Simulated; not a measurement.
# A LiH/LiF heterostructure: alignment and tunnelling, part 2 of 6

Wanted: offsets, T(E) and decay with thickness for LiH/LiF. The lead is LiH rock salt(111) and the layer set into it LiF rock salt(111), on a common net of side 2.835 Å (+0.0 % and -1.5 % against typed lattice constants near PBE's). Layer spacings come from each crystal relaxed along the normal on that net, and the joins take bond lengths estimated from both crystals. The first steps treat the bulk crystals alone.

PBE DFT, plane waves, PAW files (the session's first sound run).

So far. Step 3 (The bulk crystal and its band edges, strain -0.0002 …): The searched edges give 2.99 eV, as on the mesh.

### Step 4. Relaxing along the normal, strain -0.0149, crystal LiF rock salt(111)

System of this step: LiF. It takes space group R-3m (No. 166, trigonal). Conventional cell: a = 2.835 Å, b = 2.835 Å, c = 7.123 Å, α = 90.00°, β = 90.00°, γ = 120.00°. Nearest to Li lie 6 F at 2.02 Å. F has 6 Li at 2.02 Å nearest. Farther neighbours and most contacts between anions are not listed.

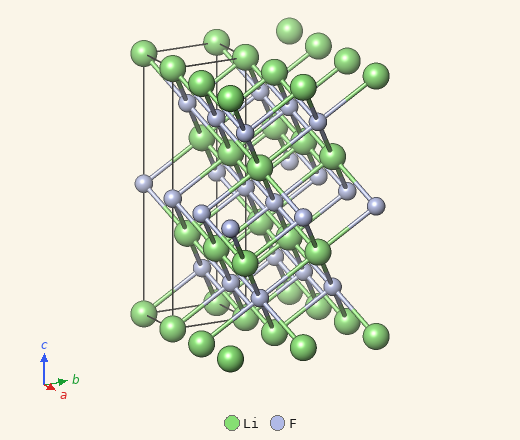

The cell of this step (lithium green, fluorine light blue). Bonds to atoms that aren't drawn are left out. 3×2×1 cells are drawn. Some periodic images of atoms are drawn too.

The crystal is held to the common net and relaxed along the normal.

Contents of input.yaml:

```yaml
crystal:
  lattice:
    - [2.835, 0.0, 0.0]
    - [-1.4175, 2.4551820197, 0.0]
    - [0.0, 0.0, 7.123047143]
  atoms:
    - { symbol: Li, position: [0.0, 0.0, 0.0] }
    - { symbol: F, position: [0.3333333333, 0.6666666667, 0.1666666667] }
    - { symbol: Li, position: [0.6666666667, 0.3333333333, 0.3333333333] }
    - { symbol: F, position: [0.0, 0.0, 0.5] }
    - { symbol: Li, position: [0.3333333333, 0.6666666667, 0.6666666667] }
    - { symbol: F, position: [0.6666666667, 0.3333333333, 0.8333333333] }
kpoints:
  mp_grid: { grid: [12, 12, 4] }
scf:
  occupations: { method: fixed }
  max_iter: 120
hamiltonian:
  xc: pbe
output: {}
relax:
  f_tol: 0.01
  max_steps: 40
  cell: { fix: [a, b, angles] }
```

Launch:

```bash
dft run input.yaml --threads 4 --pin off --max-ram 10240MiB --backend cpu --events-out ev --progress --plain --runs-dir out
```

Numbers of over 12 decimals in the logs are rounded to 6 here.

Output:

```text
[...]
Crystal: 6 atoms, lattice volume = 49.580 Å³
Basis set: ecut = 420 eV, 983 PW (Γ), exchange–correlation on 40×40×96 points (8 copies of the dense FFT grid, shifted against one another)
Bands: 21, of which v1, the nominal top of the filled ones, is band 15 counted from 1 (14 counted from 0)
Symmetry: 36 space group operations
[...]
k-points: 69 of 576
[...]
SCF iter   1: F=—  HF=-3048.500250 eV  |F-HF|=—  |Δ(HF+E_count)|=         —  Δρ=4.94e-4  dr2=2.33e-5  ethr=1.77e-3  ⟨swp⟩=4.6  Hψ=5894  notcnv=0  defer=228
[...]
SCF iter   6: F=-3048.500326 eV  HF=-3048.500326 eV  |F-HF|=6.94e-9  |Δ(HF+E_count)|=   9.16e-9  Δρ=5.01e-6  dr2=9.07e-9  ethr=1.47e-10  ⟨swp⟩=2.0  Hψ=3777  notcnv=0
SCF 1 converged in 6 iterations: F = -3048.500326 eV  dr2 = 9.07e-9
[...]
relax step   1: F+E_penalty+E_count = -3048.50032612 eV  Δ(F+E_penalty+E_count) = +0.000e0 eV  max|allowed force component| = 2.409e-26 eV/Å  Δτ_max = 0.0000 Å  P = +1.280 GPa  Ω = 49.580 Å³  fix = [a, b, alpha, beta, gamma]  reactions: a +2.366, b +2.366 GPa  (6 SCF iters, dr2 threshold 1.00e-7 eV, accepted)
Crystal: 6 atoms, lattice volume = 49.441 Å³
[...]
SCF iter   3: F=-3048.501470 eV  HF=-3048.501470 eV  |F-HF|=7.17e-8  |Δ(HF+E_count)|=   4.40e-7  Δρ=5.00e-5  dr2=3.74e-7  ethr=2.00e-9  ⟨swp⟩=4.0  Hψ=3938  notcnv=0
SCF 2 converged in 3 iterations: F = -3048.501470 eV  dr2 = 3.74e-7
relax step   2: F+E_penalty+E_count = -3048.50147042 eV  Δ(F+E_penalty+E_count) = -1.144e-3 eV  max|allowed force component| = 3.266e-27 eV/Å  Δτ_max = 0.0000 Å  P = +1.504 GPa  Ω = 49.441 Å³  energy of the carried Pulay correction = +5.835e-4 eV  fix = [a, b, alpha, beta, gamma]  reactions: a +2.459, b +2.459 GPa  (3 SCF iters, dr2 threshold 6.00e-7 eV, accepted)
Crystal: 6 atoms, lattice volume = 49.324 Å³
[...]
SCF iter   3: F=-3048.502111 eV  HF=-3048.502111 eV  |F-HF|=1.68e-7  |Δ(HF+E_count)|=   6.01e-7  Δρ=5.36e-5  dr2=4.12e-7  ethr=1.39e-9  ⟨swp⟩=4.0  Hψ=4185  notcnv=0
SCF 3 converged in 3 iterations: F = -3048.502111 eV  dr2 = 4.12e-7
relax step   3: F+E_penalty+E_count = -3048.50211100 eV  Δ(F+E_penalty+E_count) = -6.406e-4 eV  max|allowed force component| = 2.091e-27 eV/Å  Δτ_max = 0.0000 Å  P = +1.697 GPa  Ω = 49.324 Å³  energy of the carried Pulay correction = +1.078e-3 eV  fix = [a, b, alpha, beta, gamma]  reactions: a +2.544, b +2.544 GPa  (3 SCF iters, dr2 threshold 4.17e-7 eV, accepted)
[...]
relax step   4: F+E_penalty+E_count = -3048.50103116 eV  Δ(F+E_penalty+E_count) = +1.080e-3 eV  max|allowed force component| = 1.889e-28 eV/Å  Δτ_max = 0.0000 Å  P = +1.655 GPa  Ω = 49.324 Å³  fix = [a, b, alpha, beta, gamma]  reactions: a +2.520, b +2.520 GPa  stress off target by 7.40e-2 GPa on what of the cell is left free  SCF on the basis re-selected at this cell (its energy is not comparable with the rows above)  (5 SCF iters)
[...]
relax step   5: F+E_penalty+E_count = -3048.50112555 eV  Δ(F+E_penalty+E_count) = -9.440e-5 eV  max|allowed force component| = 4.533e-28 eV/Å  Δτ_max = 0.0000 Å  P = +1.688 GPa  Ω = 49.303 Å³  energy of the carried Pulay correction = +8.948e-5 eV  fix = [a, b, alpha, beta, gamma]  reactions: a +2.533, b +2.533 GPa  (3 SCF iters, dr2 threshold 1.37e-8 eV, accepted)
[...]
SCF iter   4: F=-3048.501020 eV  HF=-3048.501020 eV  |F-HF|=2.73e-12  |Δ(HF+E_count)|=  2.73e-11  Δρ=3.39e-7  dr2=1.75e-11  ethr=1.00e-12  ⟨swp⟩=3.5  Hψ=3858  notcnv=0
SCF 6 converged in 4 iterations: F = -3048.501020 eV  dr2 = 1.75e-11
relax step   6: F+E_penalty+E_count = -3048.50101974 eV  Δ(F+E_penalty+E_count) = +1.058e-4 eV  max|allowed force component| = 7.118e-27 eV/Å  Δτ_max = 0.0000 Å  P = +1.686 GPa  Ω = 49.303 Å³  fix = [a, b, alpha, beta, gamma]  reactions: a +2.533, b +2.533 GPa  stress off target by 6.09e-3 GPa on what of the cell is left free  SCF on the basis re-selected at this cell (its energy is not comparable with the rows above)  (4 SCF iters)
[...]
SCF converged after 4 iterations
Free energy (F): -3048.501020 eV
[...]
Internal energy: -3048.501020 eV  (E = F + TS)
E sigma→0 (E₀):  -3048.501020 eV
Fermi energy:    0.988699 eV
[...]
--- Stress (GPa, compression-positive) ---
        2.532687      -0.000000      -0.000000
        0.000000       2.532687       0.000000
        0.000000       0.000000      -0.006086
  P = ⅓ Tr σ = 1.6864 GPa (16.864 kbar)
--- Relaxed structure (4 steps of the walk, 4 accepted, 2 SCFs on fresh bases) ---
[...]
cell:  # Å, volume = 49.3032 Å³
    - [2.835000, 0, 0]
    - [-1.417500, 2.455182, 0]
    - [0, 0, 7.083345]
  atoms:
    - { symbol: Li, position: [0, 0, 0] }
    - { symbol: F, position: [0.333333, 0.666667, 0.166667] }
    - { symbol: Li, position: [0.666667, 0.333333, 0.333333] }
    - { symbol: F, position: [0, 0, 0.5] }
    - { symbol: Li, position: [0.333333, 0.666667, 0.666667] }
    - { symbol: F, position: [0.666667, 0.333333, 0.833333] }
```

The job ended after 1.8 s (4 threads of AMD EPYC 9R45, shared host; peak memory 0.43 GiB; 5.8 s of CPU time).

Step by step:

| step | energy less that of the first step (eV) | largest force component (eV/Å) | pressure (GPa) | volume (Å³) |
| --- | --- | --- | --- | --- |
| 1 | 0.0000 | 0.0000 | 1.28 | 49.58 |
| 2 | -0.0011 | 0.0000 | 1.50 | 49.44 |
| 3 | -0.0018 | 0.0000 | 1.70 | 49.32 |
| 4* | -0.0007 | 0.0000 | 1.66 | 49.32 |
| 5 | -0.0008 | 0.0000 | 1.69 | 49.30 |
| 6* | -0.0007 | 0.0000 | 1.69 | 49.30 |

Relaxation steps marked * repeat the geometry before them on a plane-wave basis chosen anew for their cell, so energy and pressure can jump there.

The run keeps the 36 symmetry operations that it works with, so distortions that break them were not tested.

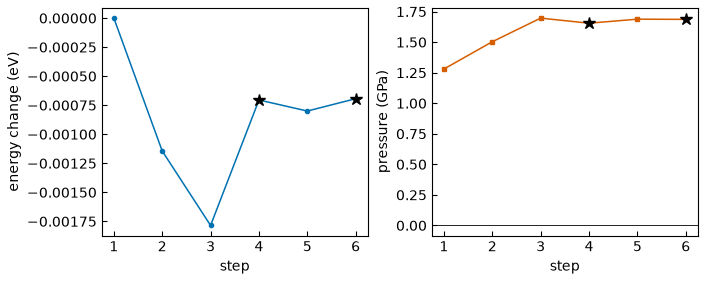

Energy and pressure along the relaxation. Stars mark steps on a basis chosen anew.

| conventional cell, symmetrised | before | after | change |
| --- | --- | --- | --- |
| a (Å) | 2.835 | 2.835 | -0.0 % |
| b (Å) | 2.835 | 2.835 | -0.0 % |
| c (Å) | 7.123 | 7.083 | -0.6 % |
| volume (Å³/atom) | 8.26 | 8.22 | -0.6 % |

Final coordinates:

```xyz
6
Lattice="2.8350 0.0000 0.0000 -1.4175 2.4552 0.0000 0.0000 0.0000 7.0833" Properties=species:S:1:pos:R:3 pbc="T T T"
Li    0.0000    0.0000    0.0000
F     0.0000    1.6368    1.1806
Li    1.4175    0.8184    2.3611
F     0.0000    0.0000    3.5417
Li    0.0000    1.6368    4.7222
F     1.4175    0.8184    5.9028
```

Numbers from this step:

* free energy: -3048.5010 eV
* Fermi energy: 0.9887 eV
* pressure: 1.686 GPa

The cell shrank by 0.6 % in volume.

### Step 5. The bulk crystal and its band edges, strain -0.0149, crystal LiF rock salt(111)

The band edges of the next crystal.

Edit input.yaml of step 4 so:

```diff
@@ -4,3 +4,3 @@
     - [-1.4175, 2.4551820197, 0.0]
-    - [0.0, 0.0, 7.123047143]
+    - [0.0, 0.0, 7.0833449561]
   atoms:
@@ -14,2 +14,3 @@
   mp_grid: { grid: [12, 12, 4] }
+  band_path: { path: [VBM, CBM], npoints: 24 }
 scf:
@@ -19,6 +20,7 @@
   xc: pbe
-output: {}
-relax:
-  f_tol: 0.01
-  max_steps: 40
-  cell: { fix: [a, b, angles] }
+output:
+  eigenvalues: true
+checkpoint:
+  write: LiF.run
+  compress: false
+  write_wavefunctions: false
```

Output:

```text
[...]
Crystal: 6 atoms, lattice volume = 49.303 Å³
Basis set: ecut = 420 eV, 983 PW (Γ)
Bands: 21, of which v1, the nominal top of the filled ones, is band 15 counted from 1 (14 counted from 0)
Symmetry: 36 space group operations
[...]
k-points: 69 of 576
[...]
SCF iter   1: F=—  HF=-3048.501290 eV  |F-HF|=—  |Δ(HF+E_count)|=         —  Δρ=5.12e-4  dr2=2.90e-5  ethr=1.77e-3  ⟨swp⟩=4.6  Hψ=5902  notcnv=0  defer=228
[...]
SCF iter   6: F=-3048.501211 eV  HF=-3048.501211 eV  |F-HF|=1.85e-9  |Δ(HF+E_count)|=   2.18e-9  Δρ=2.74e-6  dr2=2.64e-9  ethr=6.19e-11  ⟨swp⟩=5.9  Hψ=5670  notcnv=0
SCF 1 converged in 6 iterations: F = -3048.501211 eV  dr2 = 2.64e-9
[...]
SCF converged after 6 iterations
Free energy (F): -3048.501211 eV
[...]
Internal energy: -3048.501211 eV  (E = F + TS)
E sigma→0 (E₀):  -3048.501211 eV
Fermi energy:    0.988754 eV
[...]
--- Band table (eV; the first three rows and the last of 69) ---
  k-point 0: bands = [... 11 lower, 0.8335, 0.8806, 0.9888, 0.9888, 9.9872, 11.6445, 11.6445, 17.7781, ... 2 higher]
  k-point 1: bands = [... 11 lower, 0.8842, 0.8842, 0.9743, 0.9743, 10.1935, 11.2654, 11.7790, 17.4602, ... 2 higher]
  k-point 2: bands = [... 11 lower, 0.9357, 0.9357, 0.9357, 0.9357, 10.7027, 10.7027, 11.7951, 17.4045, ... 2 higher]
  k-point 68: bands = [... 11 lower, -0.7085, 0.3008, 0.3008, 0.3008, 14.4492, 14.4492, 14.4492, 16.2354, ... 2 higher]
```

Wall time 1 s (4 threads); peak memory 0.41 GiB; 3.2 s of CPU time.

Numbers from this step:

- free energy: -3048.5012 eV
- Fermi energy: 0.9888 eV
- gap on the k-mesh: 8.998 eV
- gap on path: 8.998 eV, by band count; negative where bands overlap
- edge places on path: 0, 0.1937 1/A along the path

The electronic bands at the labelled points (eV, zero at the Fermi level (highest filled level under fixed occupations); # counts the bands kept):

| point | #5 | #6 | #7 | #8 | #9 |
| --- | --- | --- | --- | --- | --- |
| VBM | -0.17 | -0.17 | -0.12 | -0.06 | 0.00 |
| CBM | -0.16 | -0.16 | -0.11 | 0.00 | 0.00 |

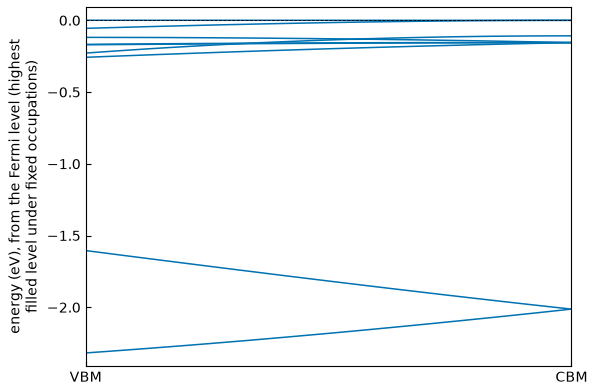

Electronic bands along the path.

The searched edges give 9.00 eV, as on the mesh.

(Continued in part 3 of 6.)

[Logs are printed without paths, hosts, clocks, repeated set-up lines and the standing remarks that a program may print on its own settings, such as how far it seeks lower states.]

[Hosts, paths, dates, database ids (printed as entryN), source tags and the programs' standing remarks are cut or masked in the printed files.]
